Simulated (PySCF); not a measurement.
Coordinates of C₅H₈Se, SMILES C#CC[C@H](C)[SeH] (Å):

```xyz
14

C      1.8154    -1.3373     1.5028
C      1.4283    -0.8655     0.4563
C      0.9368    -0.2862    -0.7876
C     -0.4726     0.3129    -0.6838
C     -0.5655     1.4405     0.3277
Se    -1.8334    -1.0773    -0.3809
H      2.1715    -1.7630     2.4223
H      0.9525    -1.0561    -1.5757
H      1.6333     0.5107    -1.1065
H     -0.7403     0.6868    -1.6849
H     -1.5794     1.8618     0.3590
H     -0.3116     1.0824     1.3371
H      0.1405     2.2480     0.0694
H     -1.1966    -1.5725     0.8500
```

GIAO shifts, PBE0/pcSseg-1 (IEF-PCM chloroform) in PySCF 2.14.0, at a PBE0-D3(BJ)/def2-SVP geometry (no frequency check), against Me₂Se for ⁷⁷Se computed at the same level. fully decoupled, line heights follow the number of nuclei, widths are arbitrary (no quadrupolar broadening); values of one conformer, averaged over methyl-type rotors and exact or near symmetry; other conformers aren't averaged in.

### Predict the ⁷⁷Se spectrum.

1 signal.


| δ (ppm) | nuclei | atoms |
| --- | --- | --- |
| 77.7 | 1 | Se6 |

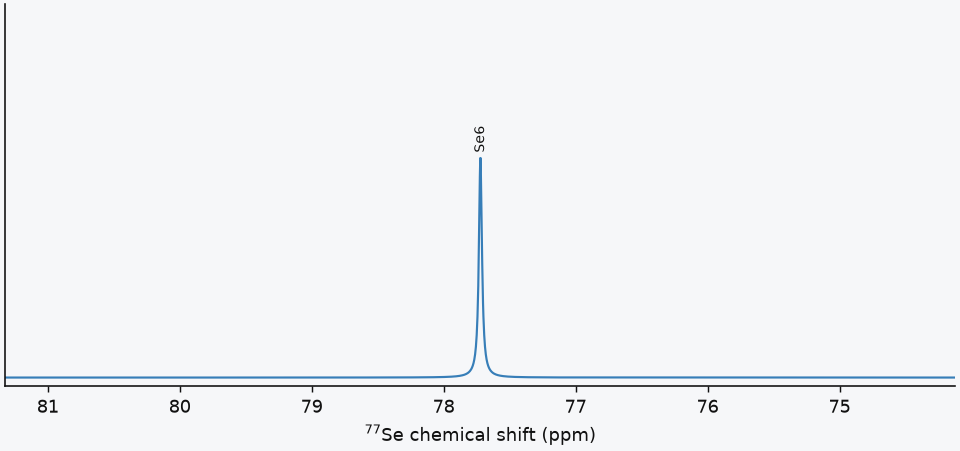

Known limits of this run: relativity, spin-orbit coupling included, is left out, which matters for Se nuclei and their neighbours.

The PBE0/pcSseg-1 NMR shielding run behind this (14 atoms in its input) needed 80 s on one thread (processor not recorded).
